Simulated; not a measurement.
# C2H5Si2 (charge +1): geometry relaxation (part 2 of 2)

C2H5Si2, charge +1; RKS PBE-D4/def2-SVP.

Geometry of the input (Å):
```
Si 0.7190  -1.0224  -0.0734
C  -0.0142  0.1180  -0.0735
C  -0.0261  1.5282  -1.1376
Si -0.4617  -1.0085  1.3200
H  0.6302  1.5983  -1.9671
H  -0.6893  2.3381  -0.9713
H  1.7490  -1.5444  -0.8999
H  0.0365  -0.6780  2.6646
H  -1.7001  -1.7952  1.2043
```

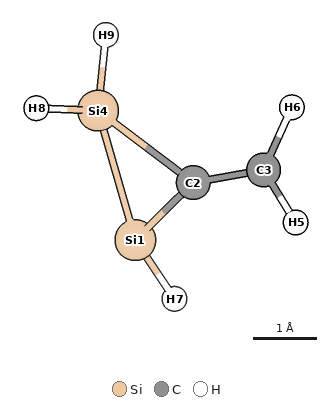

The geometry at step 18 of the log (ball-and-stick view, seen at a tilt; atoms are numbered from 1 in the order of the input).

## Trajectory as extended XYZ, continued
```
9
Properties=species:S:1:pos:R:3:forces:R:3 step=8 energy=-17882.78642
Si    1.0840   -1.3286   -0.2470    0.0623   0.0423   0.0256
C     0.1010    0.2005   -0.2589    0.0590   0.0798   0.0738
C    -0.1076    1.3863   -0.9003   -0.1431  -0.0812  -0.1318
Si   -0.5623   -0.7738    1.2695   -0.0404  -0.0777  -0.0807
H     0.5234    1.6970   -1.7550    0.0045   0.0142   0.0536
H    -0.9376    2.0670   -0.6248    0.1097   0.0015   0.0293
H     2.1188   -1.8686   -1.2072   -0.0498   0.0047   0.0090
H    -0.1181   -0.3331    2.6282    0.0170   0.0120  -0.0129
H    -1.8582   -1.5127    1.1616   -0.0191   0.0044   0.0339
9
Properties=species:S:1:pos:R:3:forces:R:3 step=9 energy=-17882.78867
Si    1.0904   -1.3260   -0.2425    0.0685   0.0555   0.0465
C     0.1102    0.2046   -0.2489    0.0632   0.0599   0.0089
C    -0.1064    1.3854   -0.8950   -0.1178  -0.0783  -0.1361
Si   -0.5638   -0.7789    1.2642   -0.0461  -0.0816  -0.0472
H     0.5459    1.7128   -1.7267    0.0101   0.0313   0.0475
H    -0.9595    2.0451   -0.6436    0.0802   0.0191   0.0234
H     2.0997   -1.8778   -1.2211   -0.0458  -0.0033  -0.0041
H    -0.1142   -0.3125    2.6106    0.0226  -0.0060   0.0265
H    -1.8590   -1.5186    1.1691   -0.0348   0.0034   0.0347
9
Properties=species:S:1:pos:R:3:forces:R:3 step=10 energy=-17882.79035
Si    1.1348   -1.3012   -0.2043    0.1138  -0.0707  -0.0197
C     0.1489    0.2224   -0.2226    0.0007   0.1615  -0.3054
C    -0.1169    1.3737   -0.8989    0.2640   0.3470  -0.1168
Si   -0.5692   -0.7953    1.2407   -0.0150  -0.1970   0.1579
H     0.6545    1.8072   -1.5950   -0.5309  -0.1449   0.3239
H    -1.0655    1.9451   -0.7390    0.3425  -0.1849  -0.1996
H     2.0107   -1.9277   -1.2740   -0.1284   0.0810   0.0792
H    -0.0805   -0.2673    2.5483    0.0011  -0.0067   0.0746
H    -1.8736   -1.5227    1.2110   -0.0477   0.0147   0.0058
9
Properties=species:S:1:pos:R:3:forces:R:3 step=11 energy=-17882.80001
Si    1.1405   -1.2873   -0.2004    0.1136  -0.1245  -0.0726
C     0.1465    0.2288   -0.2194   -0.0167   0.1832  -0.1991
C    -0.1146    1.3784   -0.9016    0.2513  -0.4604   0.3114
Si   -0.5670   -0.8036    1.2459   -0.0299  -0.1122   0.1261
H     0.6365    1.7887   -1.5835    0.2041   0.2338  -0.2777
H    -1.0421    1.9418   -0.7683   -0.3846   0.2015  -0.0233
H     2.0041   -1.9120   -1.2818   -0.1215   0.0779   0.0984
H    -0.0786   -0.2866    2.5600   -0.0010  -0.0001   0.0375
H    -1.8821   -1.5141    1.2152   -0.0153   0.0009  -0.0008
9
Properties=species:S:1:pos:R:3:forces:R:3 step=12 energy=-17882.79225 accepted=F
Si    1.1804   -1.2904   -0.1687   -0.0999   0.0959  -0.1014
C     0.1713    0.2204   -0.2438    0.1725  -0.0279   0.2096
C    -0.0999    1.3733   -0.9083   -0.1294  -0.0308   0.0391
Si   -0.5689   -0.8665    1.2263   -0.1362   0.2018   0.0119
H     0.6706    1.9229   -1.4894   -0.0444  -0.0954   0.0960
H    -1.1138    1.8252   -0.8843    0.0966  -0.0279  -0.0564
H     1.9854   -1.9046   -1.2831   -0.0403  -0.0778  -0.0420
H    -0.0087   -0.3427    2.5139   -0.0153   0.0611  -0.0424
H    -1.9730   -1.4036    1.3036    0.1965  -0.0990  -0.1144
9
Properties=species:S:1:pos:R:3:forces:R:3 step=13 energy=-17882.81532
Si    1.1603   -1.2830   -0.1806    0.0242  -0.0431  -0.0579
C     0.1729    0.2388   -0.2115    0.0476   0.1504  -0.0751
C    -0.0963    1.3870   -0.8886   -0.1175  -0.1978  -0.0720
Si   -0.5635   -0.8186    1.2455    0.0378  -0.0412   0.0867
H     0.6600    1.8409   -1.5566   -0.0017   0.0966   0.0686
H    -1.0835    1.8899   -0.8252    0.1186  -0.0084  -0.0086
H     1.9547   -1.9248   -1.2992   -0.0813   0.0480   0.0685
H    -0.0727   -0.2865    2.5543   -0.0073   0.0018   0.0101
H    -1.8886   -1.5097    1.2280   -0.0204  -0.0064  -0.0202
9
Properties=species:S:1:pos:R:3:forces:R:3 step=14 energy=-17882.82217
Si    1.1627   -1.2805   -0.1754    0.0423  -0.0058   0.0532
C     0.1846    0.2449   -0.2115    0.0998   0.0710  -0.0014
C    -0.0969    1.3822   -0.8959   -0.1215  -0.0707  -0.0370
Si   -0.5544   -0.8215    1.2518    0.0108  -0.1094  -0.0360
H     0.6838    1.9010   -1.4851   -0.0381   0.0290   0.0043
H    -1.1133    1.8290   -0.8988    0.1276   0.0134   0.0166
H     1.9165   -1.9380   -1.3081   -0.0850   0.0345   0.0134
H    -0.0485   -0.2927    2.5567   -0.0196   0.0414  -0.0237
H    -1.8912   -1.4903    1.2324   -0.0163  -0.0034   0.0104
9
Properties=species:S:1:pos:R:3:forces:R:3 step=15 energy=-17882.82468
Si    1.2004   -1.2788   -0.1546    0.0078   0.0449  -0.0072
C     0.2216    0.2452   -0.2068    0.0636  -0.0332  -0.1859
C    -0.0920    1.3626   -0.9065   -0.0520   0.3297   0.1732
Si   -0.5338   -0.8540    1.2472   -0.0184   0.0830   0.0863
H     0.6944    1.9614   -1.4282   -0.2619  -0.2118   0.0864
H    -1.1300    1.7781   -0.9161    0.3107  -0.1462  -0.1068
H     1.8487   -1.9566   -1.3393   -0.0677   0.0143   0.0472
H    -0.0761   -0.2365    2.5355   -0.0069  -0.0457  -0.0715
H    -1.8899   -1.4873    1.2349    0.0248  -0.0350  -0.0219
9
Properties=species:S:1:pos:R:3:forces:R:3 step=16 energy=-17882.83233
Si    1.2051   -1.2671   -0.1470   -0.0106   0.0116   0.0376
C     0.2296    0.2565   -0.1981    0.0750   0.0552  -0.1282
C    -0.0845    1.3772   -0.8898   -0.0196   0.1046  -0.1190
Si   -0.5296   -0.8502    1.2523   -0.0233  -0.0117   0.0672
H     0.6984    1.9682   -1.4236   -0.2219  -0.1391   0.1624
H    -1.1296    1.7575   -0.9538    0.2157  -0.0352   0.0221
H     1.8072   -1.9611   -1.3434   -0.0306   0.0216   0.0155
H    -0.0778   -0.2396    2.5433   -0.0124  -0.0163  -0.0479
H    -1.8754   -1.5074    1.2262    0.0277   0.0095  -0.0097
9
Properties=species:S:1:pos:R:3:forces:R:3 step=17 energy=-17882.83530
Si    1.2075   -1.2624   -0.1411   -0.0050  -0.0104   0.0393
C     0.2309    0.2574   -0.2031    0.0683   0.0193  -0.0766
C    -0.0844    1.3765   -0.8937   -0.0196   0.0755  -0.0416
Si   -0.5286   -0.8463    1.2541   -0.0180  -0.0392   0.0151
H     0.6931    1.9665   -1.4254   -0.0933  -0.0651   0.0794
H    -1.1228    1.7634   -0.9496    0.0697  -0.0129   0.0058
H     1.7938   -1.9631   -1.3377   -0.0008  -0.0028  -0.0191
H    -0.0802   -0.2408    2.5449   -0.0099   0.0214  -0.0050
H    -1.8661   -1.5174    1.2178    0.0085   0.0141   0.0027
9
Properties=species:S:1:pos:R:3:forces:R:3 step=18 energy=-17882.82893 accepted=F
Si    1.1991   -1.2923   -0.1394    0.1855   0.2030  -0.0059
C     0.2853    0.2654   -0.2181   -0.1941  -0.1862   0.0133
C    -0.0814    1.3833   -0.8835    0.1323  -0.0441  -0.0219
Si   -0.5124   -0.8335    1.2513   -0.0839  -0.0458  -0.0509
H     0.6683    2.0111   -1.4039   -0.0064   0.0254   0.0116
H    -1.1332    1.7261   -0.9323    0.0107   0.0097   0.0284
H     1.7678   -2.0022   -1.3396   -0.0574  -0.0244  -0.0148
H    -0.1107   -0.2023    2.5417    0.0410   0.0294   0.0242
H    -1.8396   -1.5215    1.1899   -0.0277   0.0331   0.0160
9
Properties=species:S:1:pos:R:3:forces:R:3 step=19 energy=-17882.83803
Si    1.2165   -1.2668   -0.1363    0.0252   0.0033   0.0208
C     0.2482    0.2550   -0.2114    0.0008  -0.0172  -0.0518
C    -0.0835    1.3749   -0.8903    0.0142   0.0284   0.0066
Si   -0.5211   -0.8493    1.2525   -0.0112  -0.0132  -0.0056
H     0.6849    1.9847   -1.4058   -0.0080  -0.0069   0.0232
H    -1.1246    1.7467   -0.9477   -0.0125  -0.0028   0.0043
H     1.7742   -1.9758   -1.3420   -0.0074  -0.0116  -0.0088
H    -0.0914   -0.2195    2.5369    0.0016   0.0190   0.0080
H    -1.8599   -1.5159    1.2101   -0.0028   0.0010   0.0033
9
Properties=species:S:1:pos:R:3:forces:R:3 step=20 energy=-17882.84090
Si    1.2379   -1.2698   -0.1255    0.0453  -0.0037  -0.0324
C     0.2769    0.2518   -0.2291   -0.0537  -0.0352  -0.0870
C    -0.0812    1.3753   -0.8844    0.0849  -0.0005   0.0629
Si   -0.5068   -0.8548    1.2471    0.0163   0.0035   0.0254
H     0.6766    2.0331   -1.3525    0.0168   0.0058  -0.0108
H    -1.1323    1.7096   -0.9589   -0.0649   0.0052   0.0040
H     1.7236   -2.0119   -1.3470   -0.0216   0.0239   0.0474
H    -0.1073   -0.1760    2.5175   -0.0066   0.0017  -0.0121
H    -1.8439   -1.5231    1.1990   -0.0164  -0.0009   0.0026
9
Properties=species:S:1:pos:R:3:forces:R:3 step=21 energy=-17882.82493 accepted=F
Si    1.2728   -1.2629   -0.1437   -0.0491  -0.1068   0.1115
C     0.2651    0.2003   -0.3209    0.0023   0.1563   0.2032
C    -0.0798    1.3811   -0.8668   -0.2378  -0.1170  -0.0689
Si   -0.4863   -0.9029    1.2407   -0.0324   0.2256  -0.2006
H     0.6737    2.0672   -1.2959    0.0770   0.0608   0.0612
H    -1.1364    1.7130   -0.9229    0.0520   0.0066   0.0117
H     1.7400   -2.0454   -1.3323    0.0157  -0.1392  -0.0781
H    -0.1441   -0.1204    2.4615    0.0965   0.0567   0.0410
H    -1.8618   -1.4959    1.2463    0.0758  -0.1430  -0.0810
9
Properties=species:S:1:pos:R:3:forces:R:3 step=22 energy=-17882.84509
Si    1.2527   -1.2679   -0.1285   -0.0013  -0.0274   0.0180
C     0.2755    0.2339   -0.2681   -0.0036  -0.0010  -0.0134
C    -0.0809    1.3826   -0.8747   -0.0237  -0.0233  -0.0053
Si   -0.4981   -0.8655    1.2417    0.0348   0.0289  -0.0367
H     0.6758    2.0599   -1.3158    0.0183   0.0173   0.0122
H    -1.1361    1.7090   -0.9471   -0.0126   0.0156   0.0164
H     1.7091   -2.0456   -1.3347   -0.0035  -0.0055   0.0065
H    -0.1199   -0.1362    2.4889   -0.0057   0.0120   0.0035
H    -1.8348   -1.5362    1.2044   -0.0028  -0.0166  -0.0011
9
Properties=species:S:1:pos:R:3:forces:R:3 step=23 energy=-17882.84696
Si    1.2713   -1.2717   -0.1304   -0.0191  -0.0139  -0.0203
C     0.2830    0.2137   -0.3160    0.0263   0.0355  -0.0446
C    -0.0825    1.3831   -0.8745   -0.0076   0.0631   0.1177
Si   -0.4836   -0.8721    1.2309    0.0095   0.0792   0.0081
H     0.6722    2.1012   -1.2609   -0.0637  -0.0906   0.0080
H    -1.1419    1.7077   -0.9213    0.0476  -0.0214  -0.0379
H     1.6852   -2.0943   -1.3218    0.0010  -0.0109   0.0161
H    -0.1457   -0.0781    2.4527   -0.0022  -0.0148  -0.0342
H    -1.8148   -1.5555    1.2074    0.0082  -0.0263  -0.0130
9
Properties=species:S:1:pos:R:3:forces:R:3 step=24 energy=-17882.84651 accepted=F
Si    1.2844   -1.2753   -0.1333   -0.0166  -0.0200  -0.0592
C     0.2991    0.2060   -0.3418   -0.0149   0.1808  -0.0697
C    -0.0802    1.3957   -0.8477    0.0677  -0.1155  -0.0944
Si   -0.4713   -0.8731    1.2215    0.0146   0.1206   0.1292
H     0.6655    2.1291   -1.2285   -0.0931  -0.1009   0.1016
H    -1.1456    1.6967   -0.9125    0.0565   0.0055   0.0464
H     1.6524   -2.1384   -1.3150   -0.0021   0.0351   0.0572
H    -0.1719   -0.0246    2.4228   -0.0122  -0.0941  -0.0953
H    -1.7893   -1.5822    1.2006   -0.0001  -0.0116  -0.0159
9
Properties=species:S:1:pos:R:3:forces:R:3 step=25 energy=-17882.84852
Si    1.2703   -1.2702   -0.1380   -0.0100  -0.0315   0.0388
C     0.2881    0.2169   -0.3266   -0.0105  -0.0226  -0.0508
C    -0.0827    1.3915   -0.8664    0.0000   0.0833   0.0320
Si   -0.4816   -0.8649    1.2244    0.0345   0.0178   0.0357
H     0.6689    2.1097   -1.2554   -0.0406  -0.0527   0.0093
H    -1.1419    1.7151   -0.9093    0.0301  -0.0135  -0.0111
H     1.6773   -2.1241   -1.3095   -0.0014   0.0223  -0.0048
H    -0.1577   -0.0612    2.4428   -0.0031  -0.0078  -0.0292
H    -1.7974   -1.5787    1.2042    0.0010   0.0048  -0.0200
9
Properties=species:S:1:pos:R:3:forces:R:3 step=26 energy=-17882.84804 accepted=F
Si    1.2733   -1.2824   -0.1404    0.0250   0.0470  -0.0441
C     0.2896    0.1951   -0.3714    0.0478  -0.0180   0.0814
C    -0.0855    1.3915   -0.8560   -0.0116   0.0063  -0.0038
Si   -0.4719   -0.8567    1.2195   -0.0416  -0.0238  -0.0295
H     0.6615    2.1325   -1.2045    0.0054  -0.0236  -0.0149
H    -1.1459    1.7057   -0.9016   -0.0147   0.0037   0.0140
H     1.6735   -2.1496   -1.3043   -0.0195  -0.0080   0.0210
H    -0.1678   -0.0245    2.4215    0.0145   0.0188  -0.0219
H    -1.7836   -1.5775    1.2035   -0.0053  -0.0025  -0.0024
9
Properties=species:S:1:pos:R:3:forces:R:3 step=27 energy=-17882.84944
Si    1.2734   -1.2766   -0.1374    0.0145  -0.0008  -0.0023
C     0.2911    0.2065   -0.3415    0.0003  -0.0122   0.0002
C    -0.0844    1.3902   -0.8564   -0.0040   0.0185  -0.0137
Si   -0.4762   -0.8628    1.2228   -0.0076   0.0155   0.0045
H     0.6631    2.1129   -1.2402   -0.0005  -0.0043   0.0081
H    -1.1438    1.7100   -0.8959    0.0010  -0.0029   0.0012
H     1.6754   -2.1327   -1.3086   -0.0070   0.0006   0.0055
H    -0.1627   -0.0384    2.4285    0.0007  -0.0117  -0.0063
H    -1.7926   -1.5751    1.1948    0.0024  -0.0025   0.0028
```

## Summary

- outcome: converged
- total energy: −17882.8495 eV
- mean-field energy: −17882.6541 eV
- dispersion energy: −0.1954 eV
- SCF solution under orbital rotations: stable
- largest force (length of the vector) at the end: 0.023 eV/Å
- hardware: 2 threads of Arm Neoverse V2, 95 GiB of memory available, shared host
- wall time: 33 s (CPU time 63 s)
- peak memory: 0.12 GiB
